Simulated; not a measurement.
# Single-point calculation, with input and output: Li3S

- system: Li3S (Pm-3n, 8 atoms in the cell)
- method: DFT PBE, scalar-relativistic, plane waves, PAW, no spin polarisation

The structure was made by swapping elements on the sites of another compound; it need not be a known phase. It belongs to a series of runs on one base structure; here: A15 type (Pm-3n, No. 223).

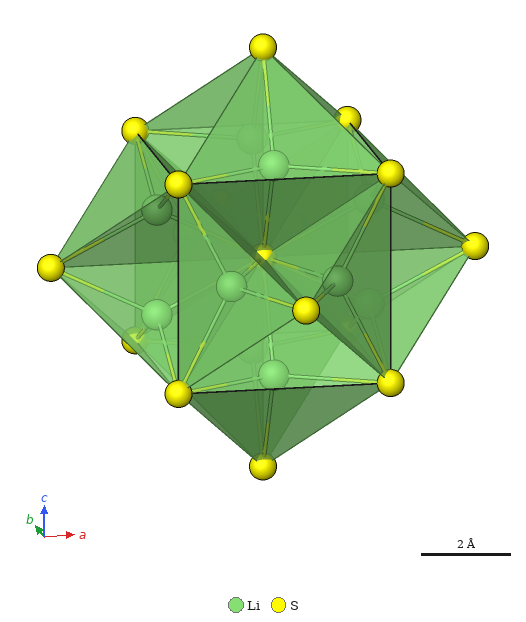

*The structure as given in the input (polyhedral view of the cell of the calculation, seen slightly off an axis; polyhedra are completed across the faces of the cell).*

### Input file
```yaml
crystal:
  lattice:
    - [4.9183286696, 0.0, 0.0]
    - [0.0, 4.9183286696, 0.0]
    - [0.0, 0.0, 4.9183286696]
  atoms:
    - { symbol: Li, position: [0.0, 0.5, 0.25] }
    - { symbol: Li, position: [0.0, 0.5, 0.75] }
    - { symbol: Li, position: [0.25, 0.0, 0.5] }
    - { symbol: Li, position: [0.75, 0.0, 0.5] }
    - { symbol: Li, position: [0.5, 0.75, 0.0] }
    - { symbol: Li, position: [0.5, 0.25, 0.0] }
    - { symbol: S, position: [0.0, 0.0, 0.0] }
    - { symbol: S, position: [0.5, 0.5, 0.5] }
basis:
  ecutwfc: 420
kpoints:
  mp_grid: { grid: [4, 4, 4] }
hamiltonian:
  xc: pbe
scf:
  occupations: { method: gaussian, width: 0.1 }
  lower_state_search: "off"
output:
  forces: true
  stress: true
  eigenvalues: true
```

Launched with:
```bash
dft run input.yaml --threads 1 --pin off --max-ram 2560MiB --backend cpu --events-out ev --progress --plain --runs-dir out
```

### Output
```
Engine: dft, aarch64-unknown-linux-gnu
Pseudopotentials: kind: paw
Pseudopotential: Li, paw, valence charge 3, recommended cutoff 420 eV (normal), Li.paw
Pseudopotential: S, paw, valence charge 6, recommended cutoff 420 eV (normal), S.paw
Functional definition: PBE
  parameter kappa = 0.804
  parameter beta = 0.06672455060314922
  exchange = pbe_x(kappa = kappa, mu = beta*pi^2/3)
  correlation = pbe_c(beta = beta)
Crystal: 8 atoms, lattice volume = 118.974 Å³
Basis set: ecut = 420 eV, 2325 PW (Γ), exchange–correlation on 72×72×72 points (8 copies of the dense FFT grid, shifted against one another)
Bands: 23, of which v1, the nominal top of the filled ones, is band 15 counted from 1 (14 counted from 0)
Symmetry: 48 space group operations
Space group: Pm-3n (ITA 223), of the structure as read, at distance tolerance 4.9e-5 Å
k-points: 10 of 64
Non-local potential: Li, projectors of the file, l = 0: 3, l = 1: 2, l = 2: 1
Non-local potential: S, projectors of the file, l = 0: 2, l = 1: 2, l = 2: 2
PAW form: soft (Blöchl's): semilocal exchange-correlation on the pseudo side does not see the compensation charge
PAW one-centre angular grid: Li, 110 points (default); XC on 64 Gauss nodes
PAW one-centre angular grid: S, 110 points (default); XC on 64 Gauss nodes
Initial density: superposition of atomic densities (neutral atoms: chi_scale 0, normalization atom), corrected by the library's trained network
Initial wavefunctions: pseudopotential atomic-orbital guess
Functional: x = pbe(κ = 0.804, μ = 0.2195149727645171), c = pbe(β = 0.06672455060314922)
SCF iter   1: F=—  HF=-3036.908447 eV  |F-HF|=—  |Δ(HF+E_count)|=         —  Δρ=1.89e-3  dr2=9.27e-3  ethr=1.77e-3  ⟨swp⟩=6.1  Hψ=1181  notcnv=0
preconditioner: auto → Kerker (q_TF=auto, 2.169 Å⁻¹)  [metal: Δε(μ)=0.132 eV  Ē_g=8.969 eV  σ=0.100 eV  W_gap=0.49  n_scr=18 (ndim 8)  ℏωp=14.4 eV  f_vac=0.000  D(μ)=5.69/eV (n_scr^D=56)]
SCF iter   2: F=—  HF=-3036.905891 eV  |F-HF|=—  |Δ(HF+E_count)|=   2.56e-3  Δρ=1.20e-3  dr2=3.69e-3  ethr=3.09e-5  ⟨swp⟩=1.0  Hψ=310  notcnv=0  defer=2
SCF iter   3: F=—  HF=-3036.905278 eV  |F-HF|=—  |Δ(HF+E_count)|=   6.13e-4  Δρ=4.39e-4  dr2=2.87e-4  ethr=1.23e-5  ⟨swp⟩=2.0  Hψ=266  notcnv=0  defer=2
SCF iter   4: F=—  HF=-3036.905302 eV  |F-HF|=—  |Δ(HF+E_count)|=   2.36e-5  Δρ=3.23e-4  dr2=2.53e-4  ethr=9.57e-7  ⟨swp⟩=2.0  Hψ=302  notcnv=0  defer=2
SCF iter   5: F=—  HF=-3036.905244 eV  |F-HF|=—  |Δ(HF+E_count)|=   5.73e-5  Δρ=1.27e-4  dr2=3.84e-5  ethr=8.43e-7  ⟨swp⟩=2.0  Hψ=235  notcnv=0  defer=2
SCF iter   6: F=—  HF=-3036.905409 eV  |F-HF|=—  |Δ(HF+E_count)|=   1.65e-4  Δρ=3.09e-5  dr2=1.95e-6  ethr=1.28e-7  ⟨swp⟩=2.0  Hψ=263  notcnv=0  defer=2
SCF iter   7: F=-3036.905409 eV  HF=-3036.905409 eV  |F-HF|=3.74e-9  |Δ(HF+E_count)|=   3.98e-7  Δρ=2.18e-6  dr2=8.86e-9  ethr=3.33e-10  ⟨swp⟩=7.4  Hψ=1098  notcnv=0
SCF 1 converged in 7 iterations: F = -3036.905409 eV  dr2 = 8.86e-9
  greatest PAW one-centre occupation: 1.000 electrons in one spin orbital (limit 2), on the Li atom at site 5 (counted from 0), in its partial waves of l = 0
```

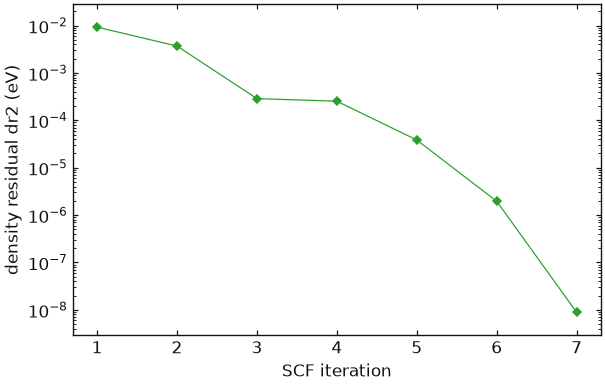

*Convergence of the self-consistent field: density residual dr2 against the SCF iteration.*

The residual falls at every step.

```
SCF converged after 7 iterations
Free energy (F): -3036.905409 eV
Harris-Foulkes:  -3036.905409 eV  (|F-HF|=3.74e-9)
Internal energy: -3036.877052 eV  (E = F + TS)
E sigma→0 (E₀):  -3036.891230 eV
Entropy (-TS):   -0.028357 eV (-3.545 meV/atom)
Fermi energy:    5.497297 eV
--- Per-component energies (eV) ---
  E_band       = -523.833693
  E_kinetic    = 344.172118
  E_local      = -911.728633  (includes V_loc(G=0)·N_el)
  E_nonlocal   = -141.599612
  E_hartree    = 264.800253
  E_xc         = -258.734672
  E_vxc        = -258.123004  (∫ρ·V_xc dr)
  E_paw        = -1326.742877  (= ΣΔE_a)
  E_vpaw       = -86.156086  (= ΣTr[D̂ρ^β])
  E_aug_tail   = 0.000101  (compensation charges beyond the density's cutoff)
  E_ewald      = -1007.043729
  E_smearing   = -0.028357  (= −TS)
  E_closure    = 0.000000  (closes the sum)
  Σ components = -3036.905409   (vs F -3036.905409, Δ=0.00e0)
--- Forces (eV/Å), atoms counted from 1 ---
  atom   1  Li    -0.00000000    -0.00000000    -0.00000000
  atom   2  Li    -0.00000000     0.00000000    -0.00000000
  atom   3  Li     0.00000000     0.00000000     0.00000000
  atom   4  Li    -0.00000000    -0.00000000     0.00000000
  atom   5  Li    -0.00000000    -0.00000000    -0.00000000
  atom   6  Li     0.00000000     0.00000000     0.00000000
  atom   7  S      0.00000000     0.00000000     0.00000000
  atom   8  S      0.00000000    -0.00000000     0.00000000
  max |Σ_I F_I| component: 1.91e-17 eV/Å
--- Stress (GPa, compression-positive) ---
       -0.138384       0.000000       0.000000
       -0.000000      -0.138384       0.000000
       -0.000000       0.000000      -0.138384
  P = ⅓ Tr σ = -0.1384 GPa (-1.384 kbar)
--- Band table (eV; the first three rows and the last of 10) ---
  k-point 0: bands = ["-42.2355", "-42.2129", "-42.2129", "-42.1628", "-42.1628", "-42.1628", "-8.8086", "-8.3076", "0.0201", "0.0201", "0.0201", "1.5911", "1.5911", "1.5911", "4.2898", "4.6037", "4.6037", "8.3196", "8.3196", "8.3196", "9.2120", "9.2120", "9.2120"]
  k-point 1: bands = ["-42.2309", "-42.2155", "-42.2069", "-42.1709", "-42.1628", "-42.1628", "-8.7342", "-8.3787", "-0.0248", "0.2091", "0.2091", "0.9364", "1.3233", "1.3233", "4.8033", "5.2092", "5.3023", "7.5067", "7.7170", "7.7170", "8.6820", "9.7921", "9.8394"]
  k-point 2: bands = ["-42.2222", "-42.2222", "-42.1899", "-42.1899", "-42.1628", "-42.1628", "-8.5548", "-8.5548", "0.1975", "0.1975", "0.6094", "0.6094", "0.8471", "0.8471", "5.5233", "5.5233", "6.3570", "6.3570", "7.3626", "7.3626", "9.7489", "9.7489", "10.2551"]
  k-point 9: bands = ["-42.1917", "-42.1917", "-42.1917", "-42.1917", "-42.1917", "-42.1917", "-8.5085", "-8.5085", "0.1879", "0.1879", "0.1879", "0.1879", "0.1879", "0.1879", "7.7647", "7.7647", "7.7647", "7.7647", "7.7647", "7.7647", "8.6769", "8.6769", "11.2496"]
```

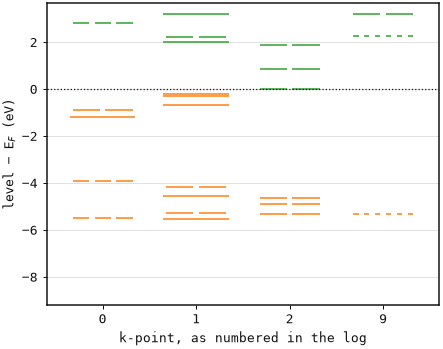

*Kohn–Sham levels near the Fermi level (dotted) at the few k-points that the log prints; levels within 0.02 eV of each other stand side by side.*

The system is metallic on the full mesh.

### Results in brief

```json
{"quantity": "outcome", "value": "converged"}
{"quantity": "space group (tolerance 0.01 Å)", "value": "Pm-3n (223)"}
{"quantity": "electrons treated", "value": "30"}
{"quantity": "free energy", "value": "−3036.9054 eV"}
{"quantity": "Fermi energy", "value": "5.497 eV"}
{"quantity": "gap on the k-point mesh", "value": "none (metallic)"}
{"quantity": "pressure", "value": "−0.14 GPa"}
{"quantity": "largest force (length of the vector)", "value": "under 0.001 eV/Å"}
{"quantity": "hardware", "value": "1 thread of Arm Neoverse V2, 112 GiB of memory available, shared host"}
{"quantity": "wall time", "value": "2.8 s"}
{"quantity": "peak memory", "value": "0.33 GiB"}
```
